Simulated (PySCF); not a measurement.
**GaCl: geometry relaxation**

System: GaCl, SMILES [Cl][Ga].
Method: PBE0/def2-TZVP, RKS, dispersion D4 (PySCF 2.14.0).

The atoms were displaced at random from an optimised geometry. Figures and captions count atoms from 1; the log counts them from 0 in places.

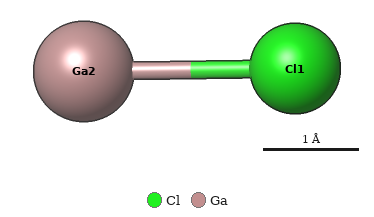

*The input geometry (ball-and-stick view, seen on its broad side; atoms are numbered from 1 in the order of the input). Sticks mark near contacts.*

Bond lengths as drawn: Cl–Ga 2.24 Å.

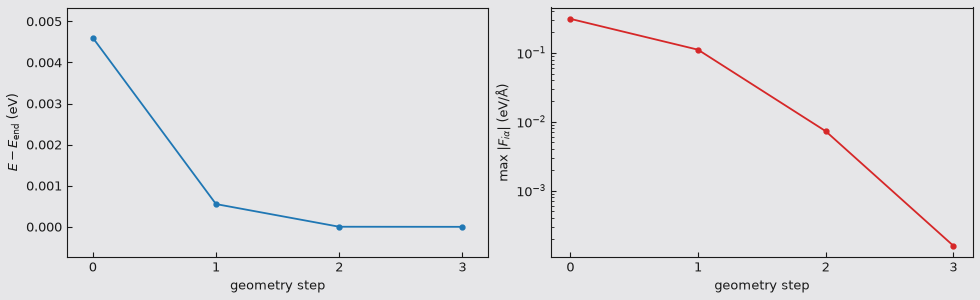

*Progress of the relaxation, step by step (steps are counted from 0).*

Over 3 geometry steps the energy falls by 0.005 eV. The largest force component goes from 0.31 to 0.00016 eV/Å. The largest moves after the best rigid fit, 0.014 Å, are those of Cl1 and Ga2. By element the largest moves are Cl 0.014 Å, Ga 0.014 Å. Distances before and after: Cl1–Ga2 2.245 → 2.216 Å. (Atoms are counted from 1 in the order of the input.)

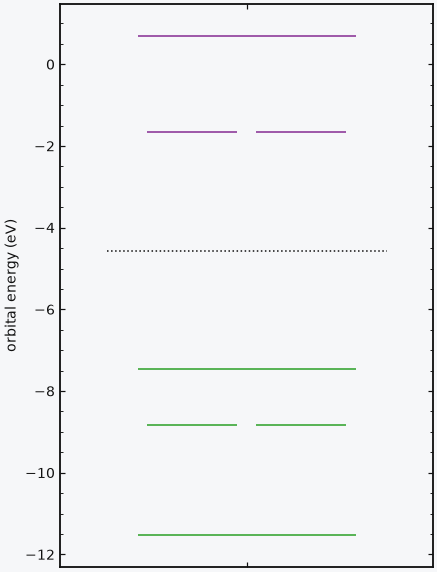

*Orbital energies near the frontier; the dotted line parts filled from empty levels, and levels within 0.02 eV of each other stand side by side.*

Highest filled −7.47 eV, lowest empty −1.67 eV, 5.80 eV apart.

These pictures come from the run below.

### Input file (run.py)
```python
# ClGa
from pyscf import gto, dft
from pyscf.geomopt.geometric_solver import kernel as optimise

mol = gto.M(
    atom='mol.xyz',
    basis='def2-tzvp',
    max_memory=1860,
    charge=0,
    verbose=3,
)

ks = dft.RKS(mol, xc='pbe0')
ks = ks.density_fit(auxbasis='def2-universal-jkfit')
ks.disp = 'd4'
ks.max_cycle = 100
ks.conv_tol = 1e-09
ks.grids.level = 4
converged, mol_eq = optimise(ks, maxsteps=100)
print('converged:', converged)
print(mol_eq.tostring())

ks.reset(mol_eq)
mol = mol_eq
ks.kernel()
e_final = ks.e_tot
print('Final energy', e_final)
```

### File mol.xyz
```
2
ClGa
Cl    -0.011445    -0.001746    -0.016844
Ga     0.018088     0.026822     2.227475
```

Launched with:
```bash
OMP_NUM_THREADS=1 python run.py
```

### Log
```
#|     Arguments passed to driver run_optimizer():      |#
customengine              <pyscf.geomopt.geometric_solver.PySCFEngine object>
maxiter                   100
----------------------------------------------------------
Custom engine selected.
Bonds will be generated from interatomic distances less than 1.20 times sum of covalent radii
6 internal coordinates being used (instead of 6 Cartesians)
Internal coordinate system (atoms numbered from 1):
Distance 1-2
Translation-X 1-2
Translation-Y 1-2
Translation-Z 1-2
Rotation-A 1-2
Rotation-B 1-2
Rotation-C 1-2
<class 'geometric.internal.Distance'> : 1
<class 'geometric.internal.TranslationX'> : 1
<class 'geometric.internal.TranslationY'> : 1
<class 'geometric.internal.TranslationZ'> : 1
<class 'geometric.internal.RotationA'> : 1
<class 'geometric.internal.RotationB'> : 1
<class 'geometric.internal.RotationC'> : 1
> ===== Optimization Info: ====
> Job type: Energy minimization
> Maximum number of optimization cycles: 100
> Initial / maximum trust radius (Angstrom): 0.100 / 0.300
> Convergence Criteria:
> Will converge when all 5 criteria are reached:
>  |Delta-E| < 1.00e-06
>  RMS-Grad  < 3.00e-04
>  Max-Grad  < 4.50e-04
>  RMS-Disp  < 1.20e-03
>  Max-Disp  < 1.80e-03
> === End Optimization Info ===

Geometry optimization cycle 1
Cartesian coordinates (Angstrom)
 Atom        New coordinates             dX        dY        dZ
  Cl  -0.011445  -0.001746  -0.016844    0.000000  0.000000  0.000000
  Ga   0.018088   0.026822   2.227475    0.000000  0.000000  0.000000

WARN: Mole.unit (angstrom) is changed to Bohr

converged SCF energy = -2384.72858497738
--------------- DFRKS_Scanner gradients ---------------
         x                y                z
0 Cl    -0.0000806766    -0.0000780411    -0.0060656813
1 Ga     0.0000795000     0.0000768937     0.0060644259
----------------------------------------------
cycle 1: E = -2384.72858498  dE = -2384.73  norm(grad) = 0.00857873
Step    0 : Gradient = 6.066e-03/6.067e-03 (rms/max) Energy = -2384.7285849774
Hessian Eigenvalues: 5.00000e-02 5.00000e-02 5.00000e-02 ... 5.00000e-02 5.00000e-02 1.68793e-01

Geometry optimization cycle 2
Cartesian coordinates (Angstrom)
 Atom        New coordinates             dX        dY        dZ
  Cl  -0.011301  -0.001607  -0.007324    0.000144  0.000139  0.009520
  Ga   0.017969   0.026707   2.217981   -0.000119 -0.000115 -0.009494
converged SCF energy = -2384.72873372842
--------------- DFRKS_Scanner gradients ---------------
         x                y                z
0 Cl    -0.0000290713    -0.0000281250    -0.0021618759
1 Ga     0.0000280257     0.0000271010     0.0021600202
----------------------------------------------
cycle 2: E = -2384.72873373  dE = -0.000148751  norm(grad) = 0.00305656
Step    1 : Displace = 9.509e-03/9.509e-03 (rms/max) Trust = 1.000e-01 (=) Grad = 2.161e-03/2.162e-03 (rms/max) E (change) = -2384.7287337284 (-1.488e-04) Quality = 1.365
Hessian Eigenvalues: 4.99999e-02 5.00000e-02 5.00000e-02 ... 5.00000e-02 5.00000e-02 1.08653e-01

Geometry optimization cycle 3
Cartesian coordinates (Angstrom)
 Atom        New coordinates             dX        dY        dZ
  Cl  -0.011210  -0.001519  -0.002031    0.000091  0.000088  0.005293
  Ga   0.017912   0.026653   2.212750   -0.000057 -0.000054 -0.005232
converged SCF energy = -2384.72875399795
--------------- DFRKS_Scanner gradients ---------------
         x                y                z
0 Cl     0.0000012768     0.0000012306     0.0001395890
1 Ga    -0.0000022928    -0.0000022273    -0.0001417481
----------------------------------------------
cycle 3: E = -2384.728754  dE = -2.02695e-05  norm(grad) = 0.000198975
Step    2 : Displace = 5.263e-03/5.263e-03 (rms/max) Trust = 1.414e-01 (+) Grad = 1.407e-04/1.418e-04 (rms/max) E (change) = -2384.7287539980 (-2.027e-05) Quality = 0.943
Hessian Eigenvalues: 4.99993e-02 5.00000e-02 5.00000e-02 ... 5.00000e-02 5.00000e-02 1.15727e-01

Geometry optimization cycle 4
Cartesian coordinates (Angstrom)
 Atom        New coordinates             dX        dY        dZ
  Cl  -0.011203  -0.001512  -0.002332    0.000007  0.000007 -0.000301
  Ga   0.017925   0.026665   2.213092    0.000013  0.000012  0.000342
converged SCF energy = -2384.7287540811
--------------- DFRKS_Scanner gradients ---------------
         x                y                z
0 Cl    -0.0000006025    -0.0000005873    -0.0000030748
1 Ga    -0.0000004143    -0.0000004101     0.0000009267
----------------------------------------------
cycle 4: E = -2384.72875408  dE = -8.31506e-08  norm(grad) = 3.37055e-06
Step    3 : Displace = 3.216e-04/3.216e-04 (rms/max) Trust = 2.000e-01 (+) Grad = 2.383e-06/3.188e-06 (rms/max) E (change) = -2384.7287540811 (-8.315e-08) Quality = 0.972
Hessian Eigenvalues: 4.99993e-02 5.00000e-02 5.00000e-02 ... 5.00000e-02 5.00000e-02 1.15727e-01
Converged! =D

converged: True
Cl         -0.01120327       -0.00151197       -0.00233185
Ga          0.01792500        0.02666501        2.21309202
converged SCF energy = -2384.7287540812
Final energy -2384.728754081198
```

### Trajectory as extended XYZ (Å, eV, eV/Å), 4 frames, from step=0 to step=3
```
2
Properties=species:S:1:pos:R:3:forces:R:3 step=0 energy=-64891.77062
Cl   -0.0114   -0.0017   -0.0168    0.0041   0.0040   0.3119
Ga    0.0181    0.0268    2.2275   -0.0041  -0.0040  -0.3118
2
Properties=species:S:1:pos:R:3:forces:R:3 step=1 energy=-64891.77467
Cl   -0.0113   -0.0016   -0.0073    0.0015   0.0014   0.1112
Ga    0.0180    0.0267    2.2180   -0.0014  -0.0014  -0.1111
2
Properties=species:S:1:pos:R:3:forces:R:3 step=2 energy=-64891.77522
Cl   -0.0112   -0.0015   -0.0020   -0.0001  -0.0001  -0.0072
Ga    0.0179    0.0267    2.2128    0.0001   0.0001   0.0073
2
Properties=species:S:1:pos:R:3:forces:R:3 step=3 energy=-64891.77522
Cl   -0.0112   -0.0015   -0.0023    0.0000   0.0000   0.0002
Ga    0.0179    0.0267    2.2131    0.0000   0.0000   0.0000
```

### Summary

| quantity | value |
| --- | --- |
| outcome | converged |
| total energy | −2384.728754 hartree |
| dispersion energy | −0.001221 hartree |
| basis functions | 85 |
| HOMO | −7.47 eV |
| LUMO | −1.67 eV |
| dipole moment | 2.35 D |
| hardware | 1 thread of AMD EPYC (Zen 4), 24 GiB of memory available, shared host |
| wall time | 17 s |
| peak memory | 0.76 GiB |
